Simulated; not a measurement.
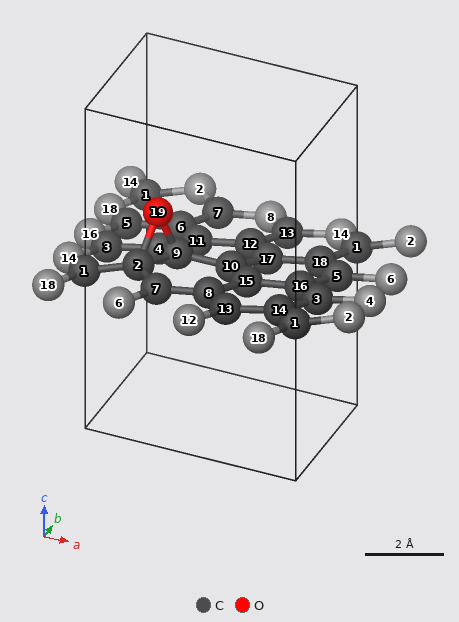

*The starting structure (ball-and-stick view of the cell of the calculation, with the vacuum cut short, seen slightly off an axis; neighbours outside the cell are drawn fainter; atoms are numbered from 1 in the order of the input).*

Near neighbours in the crystal (not all of them lie inside the picture): C has 3 C at 1.39 to 1.46 Å; C has 3 C at 1.46 to 1.50 Å and 1 O at 1.46 Å; O has 2 C at 1.46 Å.

**Molecular dynamics, with input and output: C₁₈O (part 1 of 5)**

C₁₈O (slab, 19 atoms in the cell), computed with DFT PBE, scalar-relativistic, plane waves, PAW, spin-polarised.

It belongs to a series of runs on one base structure; here: dynamics from the start. Figures and captions count atoms from 1; the log counts them from 0 in places.

**The program's output**
```
Warning: md: disabling space-group detection — thermal motion breaks the input geometry's symmetry, so no spatial operation reduces the k-mesh or symmetrises the density; time reversal is kept, so that k and −k are solved as one point where they differ and the mesh holds both, and exact exchange and, on two spinor components, a DFT+U term hold to it where the run has them: on two components no moment then forms, and a state that bears one, which a typed moment (crystal.atoms[].spin; refused beside efield: under a hybrid functional) reaches, can lie lower, under hf by electronvolts; crystal.symmetry.detect: false (a key that needs symmetry detection or time reversal refuses this as the deck is read) with time_reversal: false beside it drops time reversal too
Engine: dft, aarch64-unknown-linux-gnu
Pseudopotentials: kind: paw
Pseudopotential: C, paw, valence charge 4, recommended cutoff 420 eV (normal), C.paw
Pseudopotential: O, paw, valence charge 6, recommended cutoff 420 eV (normal), O.paw
Functional definition: PBE
  parameter kappa = 0.804
  parameter beta = 0.06672455060314922
  exchange = pbe_x(kappa = kappa, mu = beta*pi^2/3)
  correlation = pbe_c(beta = beta)
Crystal: 19 atoms, lattice volume = 521.377 Å³
Basis set: ecut = 420 eV, 10225 PW (Γ), exchange–correlation on 100×100×150 points (8 copies of the dense FFT grid, shifted against one another)
Bands: 58, of which v1, the nominal top of the filled ones, is band 39 counted from 1 (38 counted from 0)
Symmetry: 1 space group operations
k-points: 4
Non-local potential: C, projectors of the file, l = 0: 2, l = 1: 2, l = 2: 1
Non-local potential: O, projectors of the file, l = 0: 2, l = 1: 2, l = 2: 1
PAW form: soft (Blöchl's): semilocal exchange-correlation on the pseudo side does not see the compensation charge
PAW one-centre angular grid: C, 110 points (default); XC on 64 Gauss nodes
PAW one-centre angular grid: O, 110 points (default); XC on 64 Gauss nodes
Initial density: superposition of atomic densities (neutral atoms: chi_scale 0, normalization atom)
Initial wavefunctions: pseudopotential atomic-orbital guess
Functional: x = pbe(κ = 0.804, μ = 0.2195149727645171), c = pbe(β = 0.06672455060314922)
SCF iter   1: F=—  HF=-5090.588656 eV  |F-HF|=—  |Δ(HF+E_count)|=         —  Δρ=3.70e-2 (↑3.70e-2 ↓3.70e-2)  dr2=2.47e1  dr2_m=0.00e0  M=0.000 μB ∫|m|=0.000 μB  β_m=0.30  ethr=3.10e-3  ⟨swp⟩=9.2  Hψ=1350  notcnv=0  defer=20
preconditioner: auto → Resta (q_TF=auto, 1.988 Å⁻¹)  ε∞=1.8  [insulator: Δε(μ)=0.331 eV  Ē_g=16.162 eV  σ=0.020 eV  W_gap=1.00  n_scr=72 (ndim 8)  ℏωp=14.4 eV  f_vac=0.611  D(μ)=0.01/eV (n_scr^D=0)  ε∞_Penn≈1.8  vacuum switching on, ρ_ref=1.9e-2 e/Å³]
spin=Collinear: Resta preconditioning applied to the charge; magnetization (m = ρ↑ − ρ↓) channel mixes plain (no charge-response kernel on spin).
SCF iter   2: F=—  HF=-5084.638286 eV  |F-HF|=—  |Δ(HF+E_count)|=    5.95e0  Δρ=2.39e-2 (↑2.39e-2 ↓2.39e-2)  dr2=1.02e1  dr2_m=0.00e0  M=0.000 μB ∫|m|=0.000 μB  β_m=0.56  ethr=3.10e-3  ⟨swp⟩=2.2  Hψ=445  notcnv=0  defer=52
SCF iter   3: F=—  HF=-5078.528564 eV  |F-HF|=—  |Δ(HF+E_count)|=    6.11e0  Δρ=9.57e-3 (↑9.57e-3 ↓8.58e-3)  dr2=4.09e-1  dr2_m=2.85e-1  M=2.393 μB ∫|m|=2.394 μB  ethr=3.10e-3  ⟨swp⟩=4.5  Hψ=464  notcnv=0  defer=52
Mixer restart at iter 3: flushing history
SCF iter   4: F=—  HF=-5080.648139 eV  |F-HF|=—  |Δ(HF+E_count)|=         —  Δρ=7.90e-3 (↑6.81e-3 ↓7.90e-3)  dr2=4.14e-1  dr2_m=1.55e-1  M=0.495 μB ∫|m|=0.683 μB  β_m=0.56  ethr=5.24e-4  ⟨swp⟩=6.0  Hψ=1070  notcnv=0  defer=97
SCF iter   5: F=—  HF=-5080.754484 eV  |F-HF|=—  |Δ(HF+E_count)|=   1.06e-1  Δρ=6.03e-3 (↑6.03e-3 ↓4.13e-3)  dr2=2.79e-1  dr2_m=5.42e-2  M=0.262 μB ∫|m|=0.404 μB  β_m=0.50  ethr=5.24e-4  ⟨swp⟩=3.4  Hψ=901  notcnv=0  defer=96
SCF iter   6: F=—  HF=-5080.728918 eV  |F-HF|=—  |Δ(HF+E_count)|=   2.56e-2  Δρ=3.07e-3 (↑2.97e-3 ↓3.07e-3)  dr2=2.26e-2  dr2_m=3.73e-2  M=0.129 μB ∫|m|=0.257 μB  β_m=0.65  ethr=3.57e-4  ⟨swp⟩=2.6  Hψ=858  notcnv=0  defer=96
SCF iter   7: F=—  HF=-5080.778621 eV  |F-HF|=—  |Δ(HF+E_count)|=   4.97e-2  Δρ=8.57e-4 (↑8.57e-4 ↓6.64e-4)  dr2=1.01e-2  dr2_m=1.83e-3  M=0.003 μB ∫|m|=0.051 μB  β_m=0.59  ethr=2.90e-5  ⟨swp⟩=3.4  Hψ=847  notcnv=0  defer=96
Mixer restart at iter 7: flushing history
SCF iter   8: F=—  HF=-5080.778660 eV  |F-HF|=—  |Δ(HF+E_count)|=         —  Δρ=1.33e-4 (↑1.33e-4 ↓1.33e-4)  dr2=5.75e-4  dr2_m=0.00e0  M=0.000 μB ∫|m|=0.000 μB  β_m=0.59  ethr=1.29e-5  ⟨swp⟩=3.5  Hψ=529  notcnv=0  defer=48
SCF iter   9: F=—  HF=-5080.778553 eV  |F-HF|=—  |Δ(HF+E_count)|=   1.07e-4  Δρ=6.42e-5 (↑6.42e-5 ↓6.42e-5)  dr2=1.65e-4  dr2_m=0.00e0  M=0.000 μB ∫|m|=0.000 μB  β_m=0.51  ethr=7.38e-7  ⟨swp⟩=2.0  Hψ=397  notcnv=0  defer=48
SCF iter  10: F=—  HF=-5080.778512 eV  |F-HF|=—  |Δ(HF+E_count)|=   4.13e-5  Δρ=1.73e-5 (↑1.73e-5 ↓1.73e-5)  dr2=2.53e-6  dr2_m=0.00e0  M=0.000 μB ∫|m|=0.000 μB  β_m=0.58  ethr=2.12e-7  ⟨swp⟩=2.0  Hψ=287  notcnv=0  defer=48
SCF iter  11: F=—  HF=-5080.778286 eV  |F-HF|=—  |Δ(HF+E_count)|=   2.26e-4  Δρ=6.78e-6 (↑6.78e-6 ↓6.78e-6)  dr2=7.96e-7  dr2_m=0.00e0  M=0.000 μB ∫|m|=0.000 μB  β_m=0.56  ethr=3.25e-9  ⟨swp⟩=2.0  Hψ=336  notcnv=0  defer=48
SCF iter  12: F=—  HF=-5080.778286 eV  |F-HF|=—  |Δ(HF+E_count)|=   7.26e-8  Δρ=3.34e-6 (↑3.34e-6 ↓3.34e-6)  dr2=1.63e-7  dr2_m=0.00e0  M=0.000 μB ∫|m|=0.000 μB  β_m=0.53  ethr=1.02e-9  ⟨swp⟩=2.0  Hψ=335  notcnv=0  defer=48
SCF iter  13: F=-5080.778285 eV  HF=-5080.778286 eV  |F-HF|=7.07e-9  |Δ(HF+E_count)|=   9.47e-9  Δρ=9.57e-7 (↑9.57e-7 ↓9.57e-7)  dr2=1.68e-8  dr2_m=0.00e0  M=0.000 μB ∫|m|=0.000 μB  ethr=1.28e-10  ⟨swp⟩=4.0  Hψ=646  notcnv=0
SCF 1 converged in 13 iterations: F = -5080.778285 eV  dr2 = 1.68e-8
  greatest PAW one-centre occupation: 0.877 electrons in one spin orbital (limit 2), on the O atom at site 18 (counted from 0), in its partial waves of l = 0
md step     0: t =     0.00 fs  T =  1136.8 K  F+E_penalty+E_count = -5080.77828550 eV  E_kin = 2.792016 eV  (13 SCF iters)
Initial density: handed on by an earlier stage of this run
Initial wavefunctions: those handed on with the density
iter 1 solved again at ethr=6.55e-5 eV; its pass at ethr=3.10e-3 eV (dr2=5.11e-2 eV) is discarded
SCF iter   1: F=—  HF=-5080.667992 eV  |F-HF|=—  |Δ(HF+E_count)|=         —  Δρ=1.80e-3 (↑1.80e-3 ↓1.80e-3)  dr2=5.15e-2  dr2_m=0.00e0  M=0.000 μB ∫|m|=0.000 μB  β_m=0.30  ethr=6.55e-5  ⟨swp⟩=10.2  Hψ=1025  notcnv=0  defer=2
preconditioner: auto → Resta (q_TF=auto, 1.988 Å⁻¹)  ε∞=2.0  [insulator: Δε(μ)=0.316 eV  Ē_g=14.544 eV  σ=0.020 eV  W_gap=1.00  n_scr=72 (ndim 8)  ℏωp=14.4 eV  f_vac=0.646  D(μ)=0.02/eV (n_scr^D=0)  ε∞_Penn≈2.0  vacuum switching on, ρ_ref=1.5e-2 e/Å³]
spin=Collinear: Resta preconditioning applied to the charge; magnetization (m = ρ↑ − ρ↓) channel mixes plain (no charge-response kernel on spin).
SCF iter   2: F=—  HF=-5080.655912 eV  |F-HF|=—  |Δ(HF+E_count)|=   1.21e-2  Δρ=1.07e-3 (↑1.07e-3 ↓1.07e-3)  dr2=1.39e-2  dr2_m=0.00e0  M=0.000 μB ∫|m|=0.000 μB  β_m=0.44  ethr=6.55e-5  ⟨swp⟩=3.0  Hψ=412  notcnv=0  defer=15
SCF iter   3: F=—  HF=-5080.651776 eV  |F-HF|=—  |Δ(HF+E_count)|=   4.14e-3  Δρ=3.59e-4 (↑3.59e-4 ↓3.59e-4)  dr2=1.44e-3  dr2_m=0.00e0  M=0.000 μB ∫|m|=0.000 μB  β_m=0.46  ethr=1.79e-5  ⟨swp⟩=2.2  Hψ=342  notcnv=0  defer=22
SCF iter   4: F=—  HF=-5080.651541 eV  |F-HF|=—  |Δ(HF+E_count)|=   2.35e-4  Δρ=1.06e-4 (↑1.06e-4 ↓1.06e-4)  dr2=1.29e-4  dr2_m=0.00e0  M=0.000 μB ∫|m|=0.000 μB  β_m=0.48  ethr=1.85e-6  ⟨swp⟩=2.0  Hψ=329  notcnv=0  defer=22
SCF iter   5: F=—  HF=-5080.651541 eV  |F-HF|=—  |Δ(HF+E_count)|=   4.13e-7  Δρ=3.53e-5 (↑3.53e-5 ↓3.53e-5)  dr2=1.38e-5  dr2_m=0.00e0  M=0.000 μB ∫|m|=0.000 μB  β_m=0.59  ethr=1.66e-7  ⟨swp⟩=2.2  Hψ=339  notcnv=0  defer=22
SCF iter   6: F=—  HF=-5080.651296 eV  |F-HF|=—  |Δ(HF+E_count)|=   2.45e-4  Δρ=9.59e-6 (↑9.59e-6 ↓9.59e-6)  dr2=1.95e-6  dr2_m=0.00e0  M=0.000 μB ∫|m|=0.000 μB  β_m=0.55  ethr=1.76e-8  ⟨swp⟩=2.5  Hψ=329  notcnv=0  defer=22
SCF iter   7: F=—  HF=-5080.651295 eV  |F-HF|=—  |Δ(HF+E_count)|=   1.18e-7  Δρ=3.29e-6 (↑3.29e-6 ↓3.29e-6)  dr2=1.45e-7  dr2_m=0.00e0  M=0.000 μB ∫|m|=0.000 μB  β_m=0.56  ethr=2.51e-9  ⟨swp⟩=2.0  Hψ=310  notcnv=0  defer=22
SCF iter   8: F=-5080.651295 eV  HF=-5080.651295 eV  |F-HF|=1.92e-9  |Δ(HF+E_count)|=   2.93e-8  Δρ=1.28e-6 (↑1.28e-6 ↓1.28e-6)  dr2=2.44e-8  dr2_m=0.00e0  M=0.000 μB ∫|m|=0.000 μB  ethr=1.28e-10  ⟨swp⟩=4.0  Hψ=668  notcnv=0
SCF 2 converged in 8 iterations: F = -5080.651295 eV  dr2 = 2.44e-8
  greatest PAW one-centre occupation: 0.878 electrons in one spin orbital (limit 2), on the O atom at site 18 (counted from 0), in its partial waves of l = 0
md step     1: t =     1.00 fs  T =  1046.6 K  F+E_penalty+E_count = -5080.65129546 eV  E_kin = 2.570276 eV  (8 SCF iters)
[... from here on the SCF iterations and repeated set-up lines of each step are left out, up to the last step ...]
md step     2: t =     2.00 fs  T =   876.7 K  F+E_penalty+E_count = -5080.31295590 eV  E_kin = 2.153133 eV  (8 SCF iters)
md step     3: t =     3.00 fs  T =   710.1 K  F+E_penalty+E_count = -5079.86171411 eV  E_kin = 1.744005 eV  (8 SCF iters)
md step     4: t =     4.00 fs  T =   590.8 K  F+E_penalty+E_count = -5079.39152653 eV  E_kin = 1.450874 eV  (7 SCF iters)
md step     5: t =     5.00 fs  T =   457.9 K  F+E_penalty+E_count = -5078.98523127 eV  E_kin = 1.124670 eV  (7 SCF iters)
md step     6: t =     6.00 fs  T =   427.6 K  F+E_penalty+E_count = -5078.71366883 eV  E_kin = 1.050113 eV  (7 SCF iters)
md step     7: t =     7.00 fs  T =   378.9 K  F+E_penalty+E_count = -5078.62862252 eV  E_kin = 0.930454 eV  (7 SCF iters)
md step     8: t =     8.00 fs  T =   411.0 K  F+E_penalty+E_count = -5078.71539318 eV  E_kin = 1.009354 eV  (7 SCF iters)
md step     9: t =     9.00 fs  T =   452.9 K  F+E_penalty+E_count = -5078.90210250 eV  E_kin = 1.112253 eV  (7 SCF iters)
md step    10: t =    10.00 fs  T =   517.3 K  F+E_penalty+E_count = -5079.13038590 eV  E_kin = 1.270431 eV  (7 SCF iters)
md step    11: t =    11.00 fs  T =   665.2 K  F+E_penalty+E_count = -5079.34492802 eV  E_kin = 1.633683 eV  (7 SCF iters)
md step    12: t =    12.00 fs  T =   706.3 K  F+E_penalty+E_count = -5079.49527639 eV  E_kin = 1.734511 eV  (7 SCF iters)
md step    13: t =    13.00 fs  T =   702.9 K  F+E_penalty+E_count = -5079.54801299 eV  E_kin = 1.726337 eV  (8 SCF iters)
md step    14: t =    14.00 fs  T =   768.9 K  F+E_penalty+E_count = -5079.49318207 eV  E_kin = 1.888320 eV  (8 SCF iters)
md step    15: t =    15.00 fs  T =   749.9 K  F+E_penalty+E_count = -5079.36121605 eV  E_kin = 1.841631 eV  (8 SCF iters)
md step    16: t =    16.00 fs  T =   742.3 K  F+E_penalty+E_count = -5079.21875237 eV  E_kin = 1.823107 eV  (8 SCF iters)
md step    17: t =    17.00 fs  T =   734.1 K  F+E_penalty+E_count = -5079.09952679 eV  E_kin = 1.802858 eV  (8 SCF iters)
md step    18: t =    18.00 fs  T =   734.3 K  F+E_penalty+E_count = -5079.01997142 eV  E_kin = 1.803509 eV  (8 SCF iters)
md step    19: t =    19.00 fs  T =   737.0 K  F+E_penalty+E_count = -5079.00375253 eV  E_kin = 1.810004 eV  (8 SCF iters)
md step    20: t =    20.00 fs  T =   774.5 K  F+E_penalty+E_count = -5079.03769104 eV  E_kin = 1.902067 eV  (8 SCF iters)
md step    21: t =    21.00 fs  T =   798.3 K  F+E_penalty+E_count = -5079.05066310 eV  E_kin = 1.960690 eV  (8 SCF iters)
md step    22: t =    22.00 fs  T =   768.4 K  F+E_penalty+E_count = -5078.98635078 eV  E_kin = 1.887229 eV  (12 SCF iters)
md step    23: t =    23.00 fs  T =   714.2 K  F+E_penalty+E_count = -5078.86619918 eV  E_kin = 1.753918 eV  (12 SCF iters)
md step    24: t =    24.00 fs  T =   720.4 K  F+E_penalty+E_count = -5078.74657374 eV  E_kin = 1.769268 eV  (8 SCF iters)
md step    25: t =    25.00 fs  T =   671.0 K  F+E_penalty+E_count = -5078.64594771 eV  E_kin = 1.647918 eV  (8 SCF iters)
md step    26: t =    26.00 fs  T =   677.5 K  F+E_penalty+E_count = -5078.56011335 eV  E_kin = 1.664006 eV  (8 SCF iters)
md step    27: t =    27.00 fs  T =   626.2 K  F+E_penalty+E_count = -5078.52151825 eV  E_kin = 1.537997 eV  (7 SCF iters)
md step    28: t =    28.00 fs  T =   651.1 K  F+E_penalty+E_count = -5078.56732173 eV  E_kin = 1.598948 eV  (8 SCF iters)
md step    29: t =    29.00 fs  T =   705.8 K  F+E_penalty+E_count = -5078.67989948 eV  E_kin = 1.733325 eV  (8 SCF iters)
md step    30: t =    30.00 fs  T =   828.4 K  F+E_penalty+E_count = -5078.85341551 eV  E_kin = 2.034550 eV  (8 SCF iters)
md step    31: t =    31.00 fs  T =   913.2 K  F+E_penalty+E_count = -5079.04496430 eV  E_kin = 2.242781 eV  (8 SCF iters)
md step    32: t =    32.00 fs  T =  1002.8 K  F+E_penalty+E_count = -5079.20025781 eV  E_kin = 2.462831 eV  (8 SCF iters)
md step    33: t =    33.00 fs  T =  1124.7 K  F+E_penalty+E_count = -5079.30362410 eV  E_kin = 2.762154 eV  (8 SCF iters)
md step    34: t =    34.00 fs  T =  1125.3 K  F+E_penalty+E_count = -5079.33122273 eV  E_kin = 2.763607 eV  (8 SCF iters)
md step    35: t =    35.00 fs  T =  1177.7 K  F+E_penalty+E_count = -5079.25854187 eV  E_kin = 2.892346 eV  (8 SCF iters)
md step    36: t =    36.00 fs  T =  1028.5 K  F+E_penalty+E_count = -5079.08034051 eV  E_kin = 2.525869 eV  (8 SCF iters)
md step    37: t =    37.00 fs  T =   879.0 K  F+E_penalty+E_count = -5078.83654971 eV  E_kin = 2.158700 eV  (8 SCF iters)
md step    38: t =    38.00 fs  T =   757.9 K  F+E_penalty+E_count = -5078.56282151 eV  E_kin = 1.861309 eV  (8 SCF iters)
md step    39: t =    39.00 fs  T =   643.3 K  F+E_penalty+E_count = -5078.29432939 eV  E_kin = 1.579995 eV  (8 SCF iters)
md step    40: t =    40.00 fs  T =   541.8 K  F+E_penalty+E_count = -5078.11013857 eV  E_kin = 1.330642 eV  (7 SCF iters)
md step    41: t =    41.00 fs  T =   620.2 K  F+E_penalty+E_count = -5078.01331605 eV  E_kin = 1.523229 eV  (7 SCF iters)
md step    42: t =    42.00 fs  T =   638.0 K  F+E_penalty+E_count = -5077.96093335 eV  E_kin = 1.566841 eV  (8 SCF iters)
md step    43: t =    43.00 fs  T =   636.8 K  F+E_penalty+E_count = -5077.97813841 eV  E_kin = 1.563897 eV  (7 SCF iters)
md step    44: t =    44.00 fs  T =   700.6 K  F+E_penalty+E_count = -5078.08705262 eV  E_kin = 1.720646 eV  (7 SCF iters)
md step    45: t =    45.00 fs  T =   825.9 K  F+E_penalty+E_count = -5078.24629931 eV  E_kin = 2.028342 eV  (7 SCF iters)
md step    46: t =    46.00 fs  T =   884.2 K  F+E_penalty+E_count = -5078.40791081 eV  E_kin = 2.171638 eV  (7 SCF iters)
md step    47: t =    47.00 fs  T =   941.9 K  F+E_penalty+E_count = -5078.54927725 eV  E_kin = 2.313156 eV  (7 SCF iters)
md step    48: t =    48.00 fs  T =  1069.3 K  F+E_penalty+E_count = -5078.64322033 eV  E_kin = 2.626145 eV  (8 SCF iters)
md step    49: t =    49.00 fs  T =  1054.4 K  F+E_penalty+E_count = -5078.68909061 eV  E_kin = 2.589629 eV  (8 SCF iters)
md step    50: t =    50.00 fs  T =  1043.7 K  F+E_penalty+E_count = -5078.69679664 eV  E_kin = 2.563185 eV  (13 SCF iters)
md step    51: t =    51.00 fs  T =  1031.8 K  F+E_penalty+E_count = -5078.66406106 eV  E_kin = 2.533954 eV  (9 SCF iters)
md step    52: t =    52.00 fs  T =  1043.2 K  F+E_penalty+E_count = -5078.56728482 eV  E_kin = 2.562035 eV  (9 SCF iters)
md step    53: t =    53.00 fs  T =   940.1 K  F+E_penalty+E_count = -5078.43040357 eV  E_kin = 2.308829 eV  (9 SCF iters)
md step    54: t =    54.00 fs  T =   888.3 K  F+E_penalty+E_count = -5078.26453871 eV  E_kin = 2.181677 eV  (8 SCF iters)
md step    55: t =    55.00 fs  T =   781.3 K  F+E_penalty+E_count = -5078.06710150 eV  E_kin = 1.918868 eV  (8 SCF iters)
md step    56: t =    56.00 fs  T =   663.0 K  F+E_penalty+E_count = -5077.91787273 eV  E_kin = 1.628389 eV  (8 SCF iters)
md step    57: t =    57.00 fs  T =   655.5 K  F+E_penalty+E_count = -5077.85461015 eV  E_kin = 1.609899 eV  (8 SCF iters)
md step    58: t =    58.00 fs  T =   638.2 K  F+E_penalty+E_count = -5077.90498779 eV  E_kin = 1.567425 eV  (7 SCF iters)
md step    59: t =    59.00 fs  T =   632.9 K  F+E_penalty+E_count = -5078.09579488 eV  E_kin = 1.554462 eV  (8 SCF iters)
```

Run time: the PBE dynamics run behind this (19 atoms in its input) took 20 min of wall time on one thread of Arm Neoverse V1, with a peak memory of 0.77 GiB. Command: `dft run input.yaml --threads 1 --pin off --max-ram 3072MiB --backend cpu --events-out ev --progress --plain --runs-dir out`. The host was shared with other jobs. The program was a development build.
